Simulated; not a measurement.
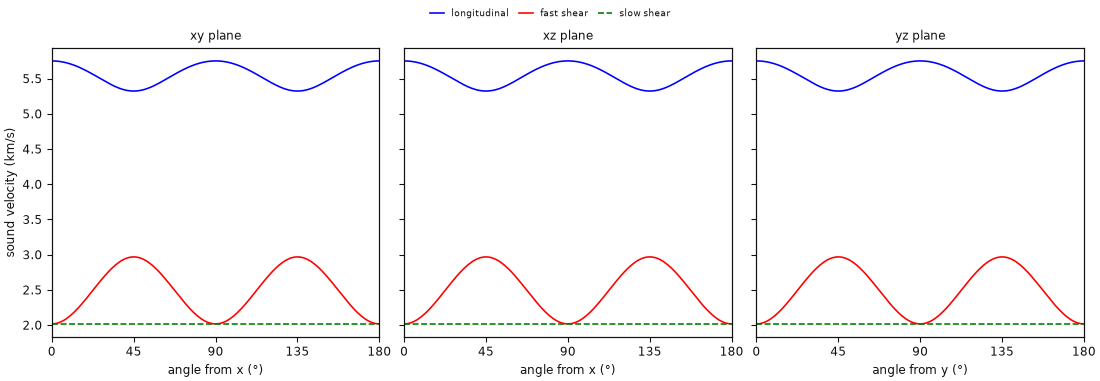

The figure shows the sound velocities against the direction of travel in the xy, xz and yz planes, from the elastic constants and the density for HfB₃, space group Pm-3m (No. 221) (cell built by us, not taken from a database).

Starting cell:
```
CELL_PARAMETERS angstrom
3.39202 0.00000 0.00000
0.00000 3.39202 0.00000
0.00000 0.00000 3.39202
ATOMIC_POSITIONS crystal
Hf 0.00000 0.00000 0.00000
B 0.50000 0.50000 0.00000
B 0.50000 0.00000 0.50000
B 0.00000 0.50000 0.50000
```

Calculation: elastic stress-strain coefficients at zero temperature from small strains of the given cell, Voigt order xx yy zz yz xz xy, Cartesian axes of the cell vectors; plane waves with PAW datasets, Γ-centred k mesh. Level: PBE, no spin polarisation.

```
         setting        value
     wave cutoff       420 eV
          k mesh     12×12×12
     occupations  Fermi–Dirac
  smearing width      0.15 eV
            ions      relaxed
strain amplitude        0.005
```

How fast does sound travel along the Cartesian axes?

Answer. Along x the longitudinal wave runs at 5.75 km/s and the transverse ones at 2.02 and 2.02 km/s, the same along y and z; along x + y they run at 5.32, 2.97 and 2.02 km/s (density 8.97 g/cm³).

Caveats: cell is a saddle point at the zone centre; metal sensitive to the k mesh.

Run time: the PBE elastic-constant run behind this (4 atoms in its input) took 83 s (wall time) on one thread (processor not recorded). The program was a development build.
